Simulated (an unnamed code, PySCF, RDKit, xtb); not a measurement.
# Which structure has the formula CH4AlFOSn?, part 2 of 3

Task: start from the formula CH4AlFOSn, draw up candidate structures, narrow them down in stages, and characterise the one that lies lowest at 298.15 K.

xtb, the unnamed code and PySCF; isolated molecules. The steps go on from the part before.

### 6 Refinement at r2SCAN-D4/def2-SVP

4 candidates are relaxed at r2SCAN-D4/def2-SVP (chosen among the lowest in one piece). The first, c210b:

The input, input.yaml:

```yaml
crystal:
  periodic: [false, false, false]
  atoms:
    - {symbol: C, position_ang: [-0.213607, -1.231511, 0.417417]}
    - {symbol: Al, position_ang: [-0.875380, -0.370315, -1.238298]}
    - {symbol: F, position_ang: [-0.762994, 1.270509, -1.446093]}
    - {symbol: O, position_ang: [-1.596266, -1.230905, -2.485944]}
    - {symbol: Sn, position_ang: [-2.445868, -2.194448, -4.044356]}
    - {symbol: H, position_ang: [0.380346, -2.116997, 0.194724]}
    - {symbol: H, position_ang: [-1.034077, -1.550319, 1.059911]}
    - {symbol: H, position_ang: [0.400066, -0.532068, 0.983556]}
    - {symbol: H, position_ang: [-0.897012, -3.074383, -4.728106]}
basis:
  gaussian:
    orbitals: def2-SVP
relax:
  f_tol: 0.003
hamiltonian:
  xc: {name: r2SCAN}
  dispersion: d4
scf:
  lower_state_search: "off"
```

On the command line:

```bash
$ dft run input.yaml --threads 2 --pin off --max-ram 4350MiB --events-out events.jsonl --progress --plain --runs-dir runs
```

Standard output:

```text
Warning: RAYON_NUM_THREADS=2 ignored (pool sized by the plan → 2); use --threads N
The last accepted step is kept in runs//last_step.txt (removed where the run ends without a failure and the disk answers)
Functional definition: r2SCAN
  name "r2SCAN"
  parameter k0 = 0.174
  parameter k1 = 0.065
  parameter a1 = 4.9479
  exchange = r2scan_x(k0 = k0, k1 = k1, a1 = a1)
  correlation = r2scan_c
these checks for a lower state are left out or cut short: stability, starts, cluster_reference, orbital_swaps, neighbouring_geometries, increment
1165 factors; their error is unknown
mean field evaluation 1: about -18275.3361 eV, gradient 8.5e1 eV
mean field evaluation 2: about -18158.4731 eV, gradient 2.0e2 eV
mean field evaluation 4: about -18289.8176 eV, gradient 1.4e1 eV
mean field evaluation 8: about -18290.2196 eV, gradient 2.0e-1 eV
mean field evaluation 16: about -18290.1816 eV, gradient 3.9e-4 eV
mean field -18290.18155172 eV, -672.1517744952 hartree, gradient 3.3e-6 eV, S^2 0.000000; 0 other end points of the search recorded, 0 dependent functions left out
the calculation of the forces begins
reference -18290.18156502 eV, -672.1517749840 hartree; 31, 31 occupied and 75, 75 virtual orbitals, 1165 factors
relax step   1: F+E_penalty+E_count = -18290.22855779 eV  Δ(F+E_penalty+E_count) = +0.000e0 eV  max|allowed force component| = 8.500e-1 eV/Å  Δτ_max = 0.0000 Å  (18 SCF iters, accepted)
these checks for a lower state are left out or cut short: stability, starts, cluster_reference, orbital_swaps, neighbouring_geometries, increment
1165 factors; their error is unknown
mean field -18290.23016437 eV, -672.1535609773 hartree, gradient 2.9e-6 eV, S^2 0.000000; 0 other end points of the search recorded, 0 dependent functions left out
the calculation of the forces begins
reference -18290.23017760 eV, -672.1535614634 hartree; 31, 31 occupied and 75, 75 virtual orbitals, 1165 factors
relax step   2: F+E_penalty+E_count = -18290.27735101 eV  Δ(F+E_penalty+E_count) = -4.879e-2 eV  max|allowed force component| = 1.005e0 eV/Å  Δτ_max = 0.1944 Å  (19 SCF iters, accepted)
these checks for a lower state are left out or cut short: stability, starts, cluster_reference, orbital_swaps, neighbouring_geometries, increment
1165 factors; their error is unknown
mean field evaluation 32: about -18290.2802 eV, gradient 1.3e-1 eV
mean field -18290.28021152 eV, -672.1554001760 hartree, gradient 2.7e-6 eV, S^2 0.000000; 0 other end points of the search recorded, 0 dependent functions left out
the calculation of the forces begins
reference -18290.28022471 eV, -672.1554006609 hartree; 31, 31 occupied and 75, 75 virtual orbitals, 1165 factors
relax step   3: F+E_penalty+E_count = -18290.32744723 eV  Δ(F+E_penalty+E_count) = -5.010e-2 eV  max|allowed force component| = 1.809e-1 eV/Å  Δτ_max = 0.0554 Å  (19 SCF iters, accepted)
[... from here on, the SCF cycles and remarks between the steps are left out ...]
relax step   4: F+E_penalty+E_count = -18290.33357598 eV  Δ(F+E_penalty+E_count) = -6.129e-3 eV  max|allowed force component| = 2.473e-1 eV/Å  Δτ_max = 0.1653 Å  (19 SCF iters, accepted)
relax step   5: F+E_penalty+E_count = -18290.33565548 eV  Δ(F+E_penalty+E_count) = -2.080e-3 eV  max|allowed force component| = 5.763e-2 eV/Å  Δτ_max = 0.0362 Å  (21 SCF iters, accepted)
relax step   6: F+E_penalty+E_count = -18290.33681395 eV  Δ(F+E_penalty+E_count) = -1.158e-3 eV  max|allowed force component| = 4.941e-2 eV/Å  Δτ_max = 0.0442 Å  (21 SCF iters, accepted)
relax step   7: F+E_penalty+E_count = -18290.33804680 eV  Δ(F+E_penalty+E_count) = -1.233e-3 eV  max|allowed force component| = 4.042e-2 eV/Å  Δτ_max = 0.0874 Å  (20 SCF iters, accepted)
relax step   8: F+E_penalty+E_count = -18290.33838760 eV  Δ(F+E_penalty+E_count) = -3.408e-4 eV  max|allowed force component| = 5.017e-2 eV/Å  Δτ_max = 0.1130 Å  (20 SCF iters, accepted)
relax step   9: F+E_penalty+E_count = -18290.33868124 eV  Δ(F+E_penalty+E_count) = -2.936e-4 eV  max|allowed force component| = 2.134e-2 eV/Å  Δτ_max = 0.0282 Å  (21 SCF iters, accepted)
relax step  10: F+E_penalty+E_count = -18290.33872713 eV  Δ(F+E_penalty+E_count) = -4.589e-5 eV  max|allowed force component| = 1.275e-2 eV/Å  Δτ_max = 0.0069 Å  (14 SCF iters, accepted)
relax step  11: F+E_penalty+E_count = -18290.33877031 eV  Δ(F+E_penalty+E_count) = -4.318e-5 eV  max|allowed force component| = 6.797e-3 eV/Å  Δτ_max = 0.0133 Å  (20 SCF iters, accepted)
relax step  12: F+E_penalty+E_count = -18290.33879013 eV  Δ(F+E_penalty+E_count) = -1.981e-5 eV  max|allowed force component| = 8.230e-3 eV/Å  Δτ_max = 0.0082 Å  (14 SCF iters, accepted)
relax step  13: F+E_penalty+E_count = -18290.33877922 eV  Δ(F+E_penalty+E_count) = +1.091e-5 eV  max|allowed force component| = 2.875e-2 eV/Å  Δτ_max = 0.0253 Å  (20 SCF iters, rejected (line search))
relax step  14: F+E_penalty+E_count = -18290.33884084 eV  Δ(F+E_penalty+E_count) = -5.071e-5 eV  max|allowed force component| = 1.167e-2 eV/Å  Δτ_max = 0.0123 Å  (21 SCF iters, accepted)
relax step  15: F+E_penalty+E_count = -18290.33890357 eV  Δ(F+E_penalty+E_count) = -6.273e-5 eV  max|allowed force component| = 3.994e-2 eV/Å  Δτ_max = 0.0331 Å  (20 SCF iters, accepted)
relax step  16: F+E_penalty+E_count = -18290.33891642 eV  Δ(F+E_penalty+E_count) = -1.285e-5 eV  max|allowed force component| = 4.567e-2 eV/Å  Δτ_max = 0.0100 Å  (21 SCF iters, accepted)
relax step  17: F+E_penalty+E_count = -18290.33899367 eV  Δ(F+E_penalty+E_count) = -7.725e-5 eV  max|allowed force component| = 3.549e-2 eV/Å  Δτ_max = 0.0031 Å  (14 SCF iters, accepted)
relax step  18: F+E_penalty+E_count = -18290.33909777 eV  Δ(F+E_penalty+E_count) = -1.041e-4 eV  max|allowed force component| = 1.771e-2 eV/Å  Δτ_max = 0.0177 Å  (20 SCF iters, accepted)
relax step  19: F+E_penalty+E_count = -18290.33917493 eV  Δ(F+E_penalty+E_count) = -7.716e-5 eV  max|allowed force component| = 2.576e-2 eV/Å  Δτ_max = 0.0248 Å  (20 SCF iters, accepted)
relax step  20: F+E_penalty+E_count = -18290.33924244 eV  Δ(F+E_penalty+E_count) = -6.751e-5 eV  max|allowed force component| = 3.223e-2 eV/Å  Δτ_max = 0.0201 Å  (20 SCF iters, accepted)
relax step  21: F+E_penalty+E_count = -18290.33935250 eV  Δ(F+E_penalty+E_count) = -1.101e-4 eV  max|allowed force component| = 3.771e-2 eV/Å  Δτ_max = 0.0238 Å  (20 SCF iters, accepted)
relax step  22: F+E_penalty+E_count = -18290.33953948 eV  Δ(F+E_penalty+E_count) = -1.870e-4 eV  max|allowed force component| = 4.248e-2 eV/Å  Δτ_max = 0.0344 Å  (19 SCF iters, accepted)
relax step  23: F+E_penalty+E_count = -18290.33950368 eV  Δ(F+E_penalty+E_count) = +3.581e-5 eV  max|allowed force component| = 6.798e-2 eV/Å  Δτ_max = 0.0403 Å  (19 SCF iters, rejected (line search))
relax step  24: F+E_penalty+E_count = -18290.33972036 eV  Δ(F+E_penalty+E_count) = -1.809e-4 eV  max|allowed force component| = 2.844e-2 eV/Å  Δτ_max = 0.0197 Å  (20 SCF iters, accepted)
relax step  25: F+E_penalty+E_count = -18290.33997600 eV  Δ(F+E_penalty+E_count) = -2.556e-4 eV  max|allowed force component| = 8.114e-2 eV/Å  Δτ_max = 0.0665 Å  (19 SCF iters, accepted)
relax step  26: F+E_penalty+E_count = -18290.33995204 eV  Δ(F+E_penalty+E_count) = +2.396e-5 eV  max|allowed force component| = 9.452e-2 eV/Å  Δτ_max = 0.0264 Å  (20 SCF iters, rejected (line search))
relax step  27: F+E_penalty+E_count = -18290.34026441 eV  Δ(F+E_penalty+E_count) = -2.884e-4 eV  max|allowed force component| = 4.533e-2 eV/Å  Δτ_max = 0.0121 Å  (21 SCF iters, accepted)
relax step  28: F+E_penalty+E_count = -18290.34025582 eV  Δ(F+E_penalty+E_count) = +8.599e-6 eV  max|allowed force component| = 6.551e-2 eV/Å  Δτ_max = 0.0145 Å  (21 SCF iters, rejected (line search))
relax step  29: F+E_penalty+E_count = -18290.34036239 eV  Δ(F+E_penalty+E_count) = -9.798e-5 eV  max|allowed force component| = 9.432e-3 eV/Å  Δτ_max = 0.0071 Å  (21 SCF iters, accepted)
relax step  30: F+E_penalty+E_count = -18290.34052065 eV  Δ(F+E_penalty+E_count) = -1.583e-4 eV  max|allowed force component| = 2.429e-2 eV/Å  Δτ_max = 0.0367 Å  (20 SCF iters, accepted)
relax step  31: F+E_penalty+E_count = -18290.34037287 eV  Δ(F+E_penalty+E_count) = +1.478e-4 eV  max|allowed force component| = 6.607e-2 eV/Å  Δτ_max = 0.0551 Å  (20 SCF iters, rejected (line search))
relax step  32: F+E_penalty+E_count = -18290.34072727 eV  Δ(F+E_penalty+E_count) = -2.066e-4 eV  max|allowed force component| = 9.629e-3 eV/Å  Δτ_max = 0.0269 Å  (20 SCF iters, accepted)
relax step  33: F+E_penalty+E_count = -18290.34085142 eV  Δ(F+E_penalty+E_count) = -1.242e-4 eV  max|allowed force component| = 1.449e-2 eV/Å  Δτ_max = 0.0275 Å  (20 SCF iters, accepted)
relax step  34: F+E_penalty+E_count = -18290.34088446 eV  Δ(F+E_penalty+E_count) = -3.304e-5 eV  max|allowed force component| = 5.659e-2 eV/Å  Δτ_max = 0.0412 Å  (20 SCF iters, accepted)
relax step  35: F+E_penalty+E_count = -18290.34100010 eV  Δ(F+E_penalty+E_count) = -1.156e-4 eV  max|allowed force component| = 4.009e-2 eV/Å  Δτ_max = 0.0078 Å  (21 SCF iters, accepted)
relax step  36: F+E_penalty+E_count = -18290.34106946 eV  Δ(F+E_penalty+E_count) = -6.936e-5 eV  max|allowed force component| = 3.088e-2 eV/Å  Δτ_max = 0.0031 Å  (14 SCF iters, accepted)
relax step  37: F+E_penalty+E_count = -18290.34110260 eV  Δ(F+E_penalty+E_count) = -3.313e-5 eV  max|allowed force component| = 1.937e-2 eV/Å  Δτ_max = 0.0070 Å  (21 SCF iters, accepted)
relax step  38: F+E_penalty+E_count = -18290.34120057 eV  Δ(F+E_penalty+E_count) = -9.798e-5 eV  max|allowed force component| = 1.752e-2 eV/Å  Δτ_max = 0.0154 Å  (20 SCF iters, accepted)
relax step  39: F+E_penalty+E_count = -18290.34132485 eV  Δ(F+E_penalty+E_count) = -1.243e-4 eV  max|allowed force component| = 2.102e-2 eV/Å  Δτ_max = 0.0315 Å  (20 SCF iters, accepted)
relax step  40: F+E_penalty+E_count = -18290.34141395 eV  Δ(F+E_penalty+E_count) = -8.910e-5 eV  max|allowed force component| = 3.935e-2 eV/Å  Δτ_max = 0.0381 Å  (20 SCF iters, accepted)
relax step  41: F+E_penalty+E_count = -18290.34149785 eV  Δ(F+E_penalty+E_count) = -8.390e-5 eV  max|allowed force component| = 2.903e-2 eV/Å  Δτ_max = 0.0074 Å  (21 SCF iters, accepted)
relax step  42: F+E_penalty+E_count = -18290.34166080 eV  Δ(F+E_penalty+E_count) = -1.629e-4 eV  max|allowed force component| = 1.400e-2 eV/Å  Δτ_max = 0.0340 Å  (20 SCF iters, accepted)
relax step  43: F+E_penalty+E_count = -18290.34174195 eV  Δ(F+E_penalty+E_count) = -8.115e-5 eV  max|allowed force component| = 3.333e-2 eV/Å  Δτ_max = 0.0446 Å  (19 SCF iters, accepted)
relax step  44: F+E_penalty+E_count = -18290.34173662 eV  Δ(F+E_penalty+E_count) = +5.337e-6 eV  max|allowed force component| = 3.215e-2 eV/Å  Δτ_max = 0.0175 Å  (20 SCF iters, rejected (line search))
relax step  45: F+E_penalty+E_count = -18290.34181594 eV  Δ(F+E_penalty+E_count) = -7.399e-5 eV  max|allowed force component| = 7.418e-3 eV/Å  Δτ_max = 0.0085 Å  (21 SCF iters, accepted)
relax step  46: F+E_penalty+E_count = -18290.34187291 eV  Δ(F+E_penalty+E_count) = -5.697e-5 eV  max|allowed force component| = 1.447e-2 eV/Å  Δτ_max = 0.0301 Å  (20 SCF iters, accepted)
relax step  47: F+E_penalty+E_count = -18290.34186572 eV  Δ(F+E_penalty+E_count) = +7.192e-6 eV  max|allowed force component| = 3.916e-2 eV/Å  Δτ_max = 0.0452 Å  (19 SCF iters, rejected (line search))
relax step  48: F+E_penalty+E_count = -18290.34191792 eV  Δ(F+E_penalty+E_count) = -4.501e-5 eV  max|allowed force component| = 1.249e-2 eV/Å  Δτ_max = 0.0221 Å  (20 SCF iters, accepted)
relax step  49: F+E_penalty+E_count = -18290.34189584 eV  Δ(F+E_penalty+E_count) = +2.209e-5 eV  max|allowed force component| = 3.902e-2 eV/Å  Δτ_max = 0.0510 Å  (19 SCF iters, rejected (line search))
relax step  50: F+E_penalty+E_count = -18290.34195204 eV  Δ(F+E_penalty+E_count) = -3.412e-5 eV  max|allowed force component| = 9.146e-3 eV/Å  Δτ_max = 0.0252 Å  (20 SCF iters, accepted)
relax step  51: F+E_penalty+E_count = -18290.34179771 eV  Δ(F+E_penalty+E_count) = +1.543e-4 eV  max|allowed force component| = 3.613e-2 eV/Å  Δτ_max = 0.0365 Å  (19 SCF iters, rejected (line search))
relax step  52: F+E_penalty+E_count = -18290.34194661 eV  Δ(F+E_penalty+E_count) = +5.434e-6 eV  max|allowed force component| = 1.185e-2 eV/Å  Δτ_max = 0.0176 Å  (20 SCF iters, rejected (line search))
relax step  53: F+E_penalty+E_count = -18290.34194910 eV  Δ(F+E_penalty+E_count) = +2.945e-6 eV  max|allowed force component| = 1.456e-2 eV/Å  Δτ_max = 0.0086 Å  (21 SCF iters, rejected (line search))
relax step  54: F+E_penalty+E_count = -18290.34196740 eV  Δ(F+E_penalty+E_count) = -1.535e-5 eV  max|allowed force component| = 2.874e-3 eV/Å  Δτ_max = 0.0043 Å  (14 SCF iters, accepted)
relax step  55: F+E_penalty+E_count = -18290.34198455 eV  Δ(F+E_penalty+E_count) = -1.716e-5 eV  max|allowed force component| = 5.943e-3 eV/Å  Δτ_max = 0.0182 Å  (20 SCF iters, accepted)
relax step  56: F+E_penalty+E_count = -18290.34199022 eV  Δ(F+E_penalty+E_count) = -5.667e-6 eV  max|allowed force component| = 1.054e-2 eV/Å  Δτ_max = 0.0151 Å  (20 SCF iters, accepted)
relax step  57: F+E_penalty+E_count = -18290.34199619 eV  Δ(F+E_penalty+E_count) = -5.976e-6 eV  max|allowed force component| = 6.629e-3 eV/Å  Δτ_max = 0.0027 Å  (14 SCF iters, accepted)
relax step  58: F+E_penalty+E_count = -18290.34200335 eV  Δ(F+E_penalty+E_count) = -7.156e-6 eV  max|allowed force component| = 5.875e-3 eV/Å  Δτ_max = 0.0101 Å  (21 SCF iters, accepted)
relax step  59: F+E_penalty+E_count = -18290.34200643 eV  Δ(F+E_penalty+E_count) = -3.084e-6 eV  max|allowed force component| = 5.276e-3 eV/Å  Δτ_max = 0.0123 Å  (20 SCF iters, accepted)
relax step  60: F+E_penalty+E_count = -18290.34196476 eV  Δ(F+E_penalty+E_count) = +4.167e-5 eV  max|allowed force component| = 2.730e-2 eV/Å  Δτ_max = 0.0409 Å  (19 SCF iters, rejected (line search))
relax step  61: F+E_penalty+E_count = -18290.34201008 eV  Δ(F+E_penalty+E_count) = -3.648e-6 eV  max|allowed force component| = 2.029e-3 eV/Å  Δτ_max = 0.0074 Å  (14 SCF iters, accepted)
these checks for a lower state are left out or cut short: stability, starts, cluster_reference, orbital_swaps, neighbouring_geometries, increment
1165 factors; their error is unknown
mean field -18290.29504007 eV, -672.1559451153 hartree, gradient 1.8e-6 eV, S^2 0.000000; 0 other end points of the search recorded, 0 dependent functions left out
the calculation of the forces begins
reference -18290.29505313 eV, -672.1559455952 hartree; 31, 31 occupied and 75, 75 virtual orbitals, 1165 factors
relax step  62: F+E_penalty+E_count = -18290.34201090 eV  Δ(F+E_penalty+E_count) = -8.174e-7 eV  max|allowed force component| = 1.197e-3 eV/Å  Δτ_max = 0.0050 Å  (13 SCF iters, accepted)
Total energy: -18290.34202396 eV, -672.1576717413 hartree
Atom 0 at    -0.213884    -1.202682     0.443834 Å, force    -0.000151    -0.000021     0.001197 eV/Å
Atom 1 at    -0.973599    -0.546233    -1.211468 Å, force     0.000825    -0.000022    -0.000117 eV/Å
Atom 2 at    -1.086454     1.106034    -1.431206 Å, force    -0.000362    -0.000271    -0.000287 eV/Å
Atom 3 at    -1.550767    -1.529481    -2.458497 Å, force    -0.000210     0.000419     0.000309 eV/Å
Atom 4 at    -2.321714    -2.391703    -4.076652 Å, force     0.000064    -0.000001    -0.000193 eV/Å
Atom 5 at    -0.195685    -2.302186     0.498380 Å, force     0.000000     0.000647    -0.000078 eV/Å
Atom 6 at    -0.781644    -0.828911     1.312792 Å, force     0.000735    -0.000492    -0.000729 eV/Å
Atom 7 at     0.820549    -0.840673     0.570784 Å, force    -0.000839    -0.000239    -0.000192 eV/Å
Atom 8 at    -0.741594    -2.494602    -4.935157 Å, force    -0.000062    -0.000019     0.000091 eV/Å
Dipole moment:    -0.134822    -0.415376    -0.033461 e Å
Checks for a lower state left out: stability, starts, cluster_reference, orbital_swaps, neighbouring_geometries, increment
```

Wall time 85 s (2 threads of Intel Xeon 6975P-C (Granite Rapids), shared host).

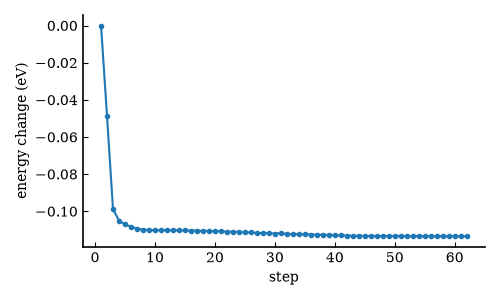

Energy along the run, all evaluated steps.

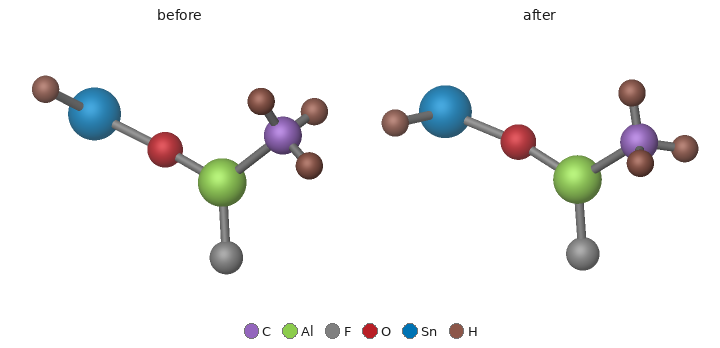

Before and after, at one scale.

After the run. Bond lengths: C1–Al2 1.936 Å, Al2–F3 1.671 Å, Al2–O4 1.690 Å, O4–Sn5 1.989 Å, C1–H6 1.101 Å, C1–H7 1.103 Å, C1–H8 1.103 Å, Sn5–H9 1.801 Å. Some angles: C1–Al2–F3 118.3°, C1–Al2–O4 124.6°, F3–Al2–O4 117.1°, Al2–O4–Sn5 170.1°, Al2–C1–H6 112.8°, Al2–C1–H7 110.9°, Al2–C1–H8 110.8°, O4–Sn5–H9 94.2°, H6–C1–H7 107.9°, H6–C1–H8 107.8°.

### 7 After refinement

| label | spin | r2SCAN-D4/def2-SVP (kcal/mol) | r2SCAN-D4/def2-SVP, relaxed (kcal/mol) | time | note |
| --- | --- | --- | --- | --- | --- |
| c210a | singlet | 0.4 | 0.0 | 49 s | same minimum as c210b |
| c210b | singlet | 0.0 | 0.0 | 85 s |  |
| c193a | singlet | 5.8 | 4.2 | 40 s |  |
| c562 | singlet | 19.5 | 18.1 | 43 s |  |

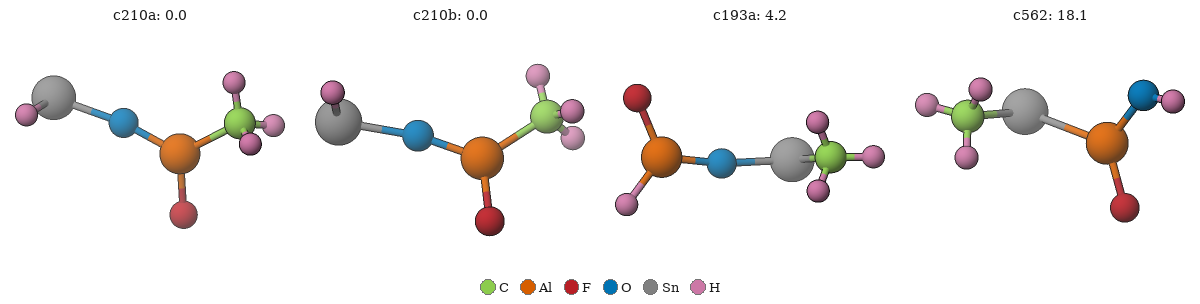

The relaxed structures, with energies at r2SCAN-D4/def2-SVP in kcal/mol.

### 8 Are they minima? Harmonic frequencies

The lowest few in one piece go on as finalists. Harmonic vibrations at r2SCAN-D4/def2-SVP test each finalist and give the zero-point energy and the thermal terms. The first, c210b:

The input, input.yaml:

```yaml
crystal:
  periodic: [false, false, false]
  atoms:
    - {symbol: C, position_ang: [-0.213884, -1.202682, 0.443834]}
    - {symbol: Al, position_ang: [-0.973599, -0.546233, -1.211468]}
    - {symbol: F, position_ang: [-1.086454, 1.106034, -1.431206]}
    - {symbol: O, position_ang: [-1.550767, -1.529481, -2.458497]}
    - {symbol: Sn, position_ang: [-2.321714, -2.391703, -4.076652]}
    - {symbol: H, position_ang: [-0.195685, -2.302186, 0.498380]}
    - {symbol: H, position_ang: [-0.781644, -0.828911, 1.312792]}
    - {symbol: H, position_ang: [0.820549, -0.840673, 0.570784]}
    - {symbol: H, position_ang: [-0.741594, -2.494602, -4.935157]}
basis:
  gaussian: {orbitals: def2-SVP}
hamiltonian: {xc: r2scan, dispersion: d4}
scf: {lower_state_search: off}
phonons: {}
```

On the command line:

```bash
$ dft run input.yaml --threads 2 --pin off --max-ram 4350MiB --events-out events.jsonl --progress --plain --runs-dir runs
```

Standard output (excerpt; [...] marks lines left out):

```text
Warning: RAYON_NUM_THREADS=2 ignored (pool sized by the plan → 2); use --threads N
Functional definition: r2SCAN
  name "r2SCAN"
[...]
1165 factors; their error is unknown
[...]
mean field -18290.29504925 eV, -672.1559454528 hartree, gradient 5.5e-6 eV, S^2 0.000000; 0 other end points of the search recorded, 0 dependent functions left out
[...]
reference -18290.29506230 eV, -672.1559459323 hartree; 31, 31 occupied and 75, 75 virtual orbitals, 1165 factors
[...]
Atom 7 at     0.820549    -0.840673     0.570784 Å, force    -0.000859    -0.000264    -0.000176 eV/Å
Atom 8 at    -0.741594    -2.494602    -4.935157 Å, force    -0.000047    -0.000007     0.000119 eV/Å
Dipole moment:    -0.134823    -0.415374    -0.033461 e Å
Vibrations: 35.21 40.56 48.91 102.26 156.32 239.29 268.12 347.26 635.76 645.79 647.35 689.65 861.35 1014.67 1205.55 1423.43 1426.22 1652.78 3032.14 3126.08 3148.27 cm⁻¹, zero-point energy 1.286149 eV
Checks for a lower state left out: stability, starts, cluster_reference, orbital_swaps, neighbouring_geometries, increment
```

Run time: 56 s. Hardware: 2 threads of Intel Xeon 6975P-C (Granite Rapids), shared host.

### 9 Zero-point energy and free-energy terms

At 298.15 K and 1 atm, ideal gas, rigid rotor and harmonic oscillator:

| label | SMILES | spin | point group | lowest mode (cm⁻¹) | zero-point (kcal/mol) | G − E (kcal/mol) |
| --- | --- | --- | --- | --- | --- | --- |
| c210b | [CH3][Al]([F])[O][SnH] ‡ | singlet | C1 | 35 | 29.7 | 5.8 |
| c193a | [CH3][Sn][O][AlH][F] ‡ | singlet | C1 | 26 | 30.0 | 6.1 |
| c562 | [CH3][Sn][Al]([OH])[F] ‡ | singlet | C1 | 28 | 32.1 | 8.6 |

Chiral structures get −RT ln 2 for their mirror image.

‡ marks the bonded skeleton alone, with all bonds drawn single: no Lewis structure was assigned that passes a check against the bond lengths.

### 10 The final energy

Single points at CCSD(T)/def2-SVP + MP2/def2-TZVPP - MP2/def2-SVP on the refined geometries decide the order.

c210b, CCSD(T)/def2-SVP:

input.yaml, as its differences from that of step 8:

```diff
@@ -1 +1,3 @@
+basis:
+  gaussian: {orbitals: def2-SVP}
 crystal:
@@ -12,6 +14,2 @@
     - {symbol: H, position_ang: [-0.741594, -2.494602, -4.935157]}
-basis:
-  gaussian: {orbitals: def2-SVP}
-hamiltonian: {xc: r2scan, dispersion: d4}
-scf: {lower_state_search: off}
-phonons: {}
+correlation: {method: ccsd_t, frozen_orbitals: {Al: 5, F: 1, C: 1, Sn: 4, O: 1, H: 0}}
```

On the command line:

```bash
$ dft run input.yaml --threads 2 --pin off --max-ram 4350MiB --events-out events.jsonl --progress --plain --runs-dir runs
```

Standard output (excerpt; [...] marks lines left out):

```text
Warning: RAYON_NUM_THREADS=2 ignored (pool sized by the plan → 2); use --threads N
Functional definition: HF
  name "HF"
[...]
1108 factors; integrals over basis functions are off by at most 1.3e-3 eV
[...]
mean field -18222.61027269 eV, -669.6685757924 hartree, gradient 1.5e-6 eV, S^2 0.000000; 0 other end points of the search recorded, 0 dependent functions left out
12 core orbitals not correlated: weight in the atoms' cores, before any rotation towards them, 1.000 or more for the frozen orbitals, at most 0.000 for the correlated occupied ones
reference -18222.61027269 eV, -669.6685757924 hartree; 19, 19 occupied and 75, 75 virtual orbitals, 1108 factors
second order -18.16721371 eV of doubles, -0.00000000 eV of singles
cycle   1  -18.49728322 eV  change   -3.3e-1 eV  update   1.3e-1
[...]
cycle  11  -19.17955068 eV  change    3.0e-5 eV  update   1.4e-5
perturbative correction -0.45700181 eV, -0.0167945068 hartree
Total energy: -18242.24682518 eV, -670.3902057863 hartree
```

Run time: 8.1 s. Hardware: 2 threads of Intel Xeon 6975P-C (Granite Rapids), shared host.

(Part 2 of 3 ends here.)
